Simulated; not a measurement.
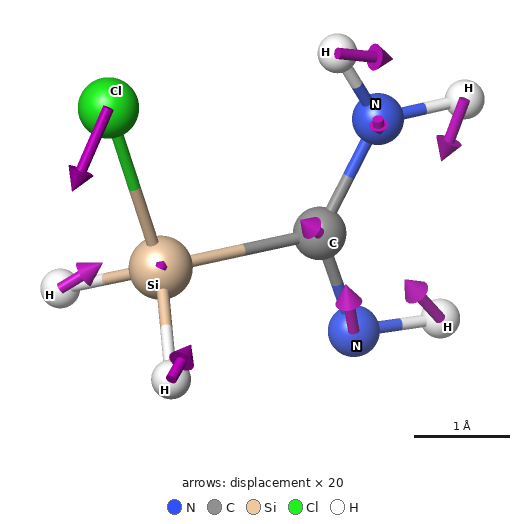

This is a relaxation of CH5ClN2Si. The starting structure is drawn; purple arrows show the displacements, magnified 20 times. The two geometries are superimposed by the best rigid fit.

Style: ball-and-stick. Shown from a free direction.

The start comes from PBE-D4/def2-SVP.

Computed with RKS PBE0-D4/def2-TZVP.

Input file:
```yaml
crystal:
  periodic: [false, false, false]
  atoms:
    - {symbol: N, position_ang: [-1.449325, -0.144985, 0.937983]}
    - {symbol: C, position_ang: [-0.249869, 0.025976, 0.485693]}
    - {symbol: N, position_ang: [0.901426, 0.381186, 1.127503]}
    - {symbol: Si, position_ang: [-0.235998, -0.317732, -1.380242]}
    - {symbol: Cl, position_ang: [1.725487, -0.006870, -2.095214]}
    - {symbol: H, position_ang: [-1.528554, 0.025072, 1.958813]}
    - {symbol: H, position_ang: [1.763396, 0.498211, 0.592961]}
    - {symbol: H, position_ang: [0.912811, 0.596648, 2.125992]}
    - {symbol: H, position_ang: [-1.145538, 0.632163, -2.095186]}
    - {symbol: H, position_ang: [-0.610737, -1.740971, -1.655404]}
basis:
  gaussian: {orbitals: def2-TZVP}
hamiltonian: {xc: pbe0, dispersion: d4}
relax: {f_tol: 0.005, max_steps: 150}
```

Launched with:
```bash
dft run in.yaml --threads 4 --pin off --events-out ev --progress --plain --max-ram 10444MiB
```

### What happened in the run?

The largest move after the best rigid fit is that of Cl5, 0.049 Å. Largest moves by element: Cl 0.049 Å, H 0.037 Å, N 0.031 Å, C 0.016 Å, Si 0.004 Å. Among the contacts that change: Si4–Cl5 2.111 → 2.074 Å, Si4–H10 1.497 → 1.477 Å, N3–H7 1.021 → 1.004 Å, N1–C2 1.293 → 1.277 Å. The energy falls by 0.053 eV in 5 accepted moves (6 points after the start). Largest force component: 1 eV/Å at the start, 0.0026 eV/Å at the end. The line search rejected the trial step at point 5 of the run, counted from 0.

The PBE0-D4/def2-TZVP relaxation behind this (10 atoms in its input) needed 26 s (wall time) on 4 threads of Arm Neoverse V1. The host was shared, so the time is rough. The program was a development build.
